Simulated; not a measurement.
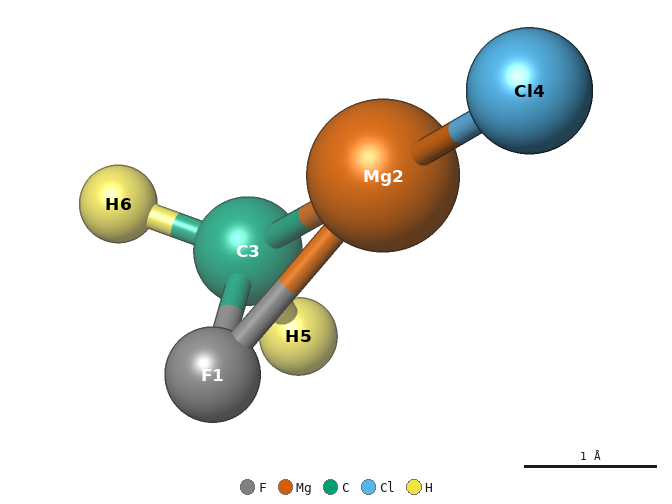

Orthographic view. Distant atoms are faded towards the background colour. Computed geometry: PBE0-D4/def2-TZVP optimisation. No frequency run is at hand to confirm it as a minimum.

Write a Z-matrix (Å, degrees) in the order of the atom numbers, with these reference atoms: 2 to 1; 3 to 1, 2; 4 to 2, 1, 3; 5 to 3, 1, 2; 6 to 3, 5, 1.

```
F  
Mg   1   2.059
C    1   1.521   2    67.7
Cl   2   2.184   1   137.5   3   180.0
H    3   1.090   1   104.2   2   122.9
H    3   1.090   5   108.9   1  -110.8
```

The PBE0-D4/def2-TZVP run behind this (6 atoms in its input) took 20 s of wall time on 2 threads of Arm Neoverse V2. The host was shared, and the program was a development build.
